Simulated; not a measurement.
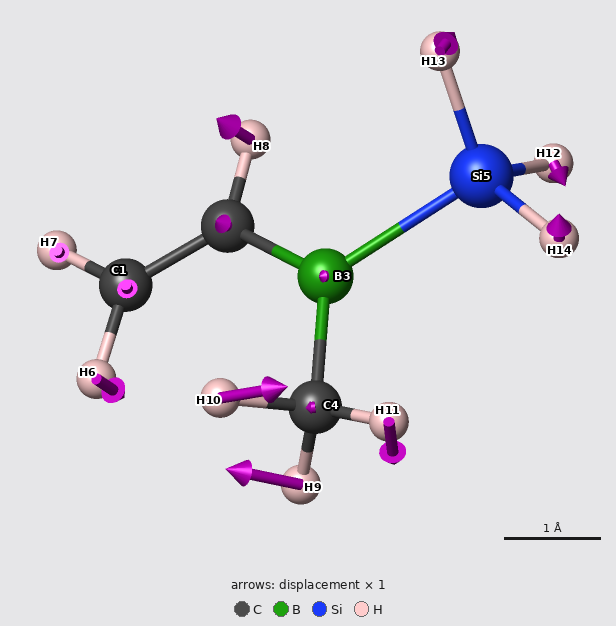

This is a relaxation of C₃H₉BSi (coarse preliminary run). The starting structure is drawn; purple arrows show the displacements, at their true length. The two geometries are superimposed by the best rigid fit.

Style: ball-and-stick. Shown at a tilt.

The start comes from a force field.

Computed with RKS PBE-D4/def2-SVP. Settings: force threshold 0.03 eV/Å; at most 200 steps.

Describe the change and its energy.

After 26 accepted moves (28 points after the start) the energy has fallen by 0.689 eV. Largest force component: 4.7 eV/Å at the start, 0.019 eV/Å at the end. The line search rejected the trial steps at points 8, 9 of the run, counted from 0. The forces were under the threshold at step 22 (counted from 0), but the run went on from there. The largest move after the best rigid fit is that of an H atom, 0.91 Å. By element the largest moves are H 0.91 Å, C 0.24 Å, B 0.08 Å, Si 0.04 Å. Among the contacts that change: C–C 1.268 → 1.356 Å, H–Si 1.424 → 1.510 Å, C–H 1.038 → 1.110 Å, B–Si 1.975 → 2.039 Å. Bond angles that change, for instance: B–C–H 108.3° → 116.1°, B–Si–H 106.4° → 112.6°, H–C–H 115.4° → 109.5°. Among other motions, groups turn about B–C by about 45°, B–C by about 25°.

The run behind this (14 atoms in its input) took 38 s of wall time on 4 threads of Arm Neoverse V1. Command: `dft run in.yaml --threads 4 --pin off --events-out ev --progress --plain --max-ram 10444MiB`. The host was shared, so the time is rough. The program was a development build.
